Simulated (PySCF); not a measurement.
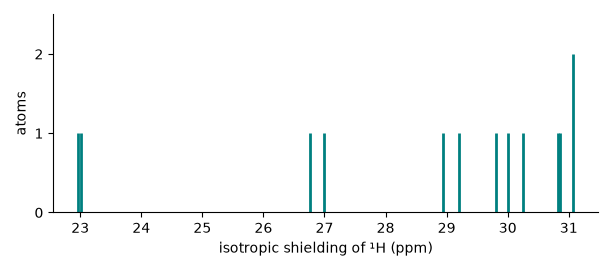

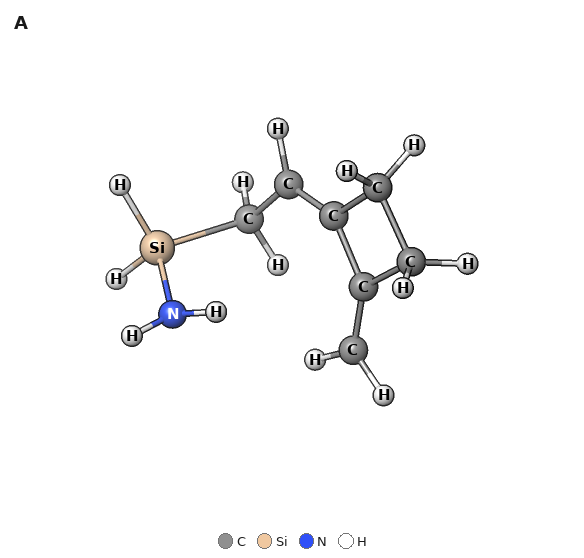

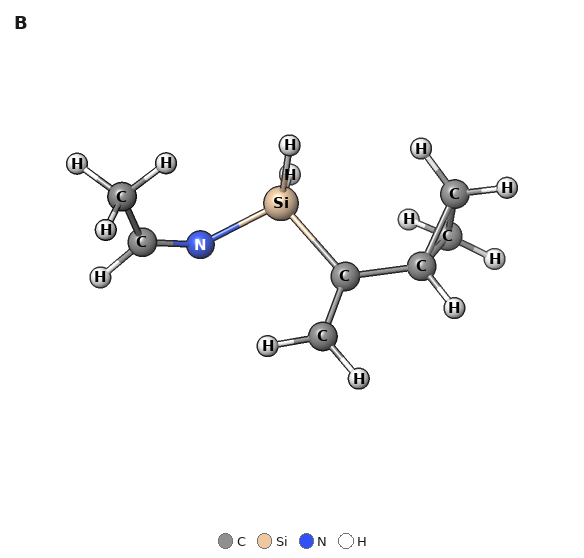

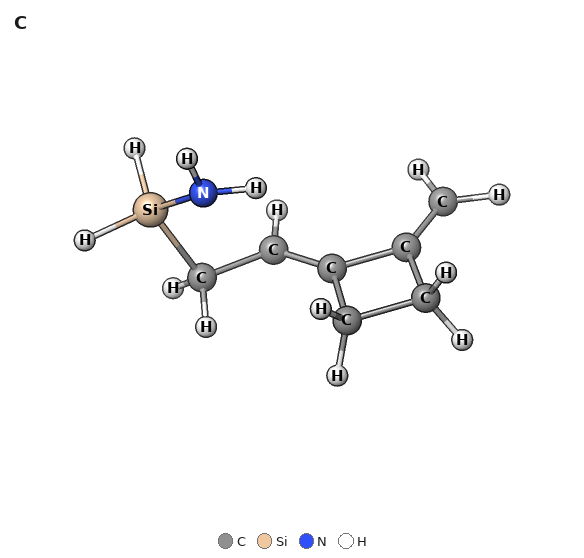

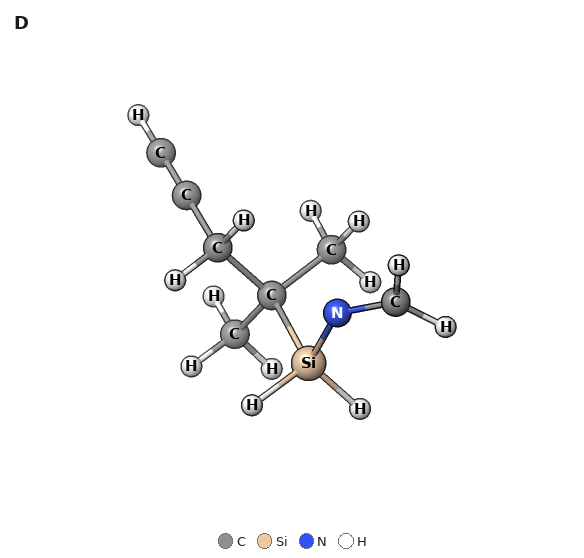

The sticks are computed shieldings of one of the molecules, for one fixed geometry (GFN2-xTB) with near-equal lines merged to their mean. Low shielding means a high chemical shift. Method: GIAO PBE0/pcSseg-1 NMR shielding, non-relativistic, gas phase (PySCF 2.14.0).

Question: Which molecule gives this pattern?

Answer: D, `C#CCC(C)(C)[SiH2]N=C`. Its 13 H atoms give lines at 22.96, 23.00, 26.77, 26.99, 28.94, 29.20, 29.80, 30.01, 30.25, 30.82, 30.86, 31.08 (2 atoms) ppm.

The geometry is semi-empirical. Around Si such bond lengths and angles can be off by a tenth of an ångström or more and by several degrees, and values that hang on the shape move with them.

Timing: 4 timed runs behind this (PBE0/pcSseg-1 NMR shielding; inputs of 22 atoms) took 2.1 to 2.5 min of wall time each, on one thread of Intel Xeon at 2.5 GHz. The hosts were shared, so the times are rough.
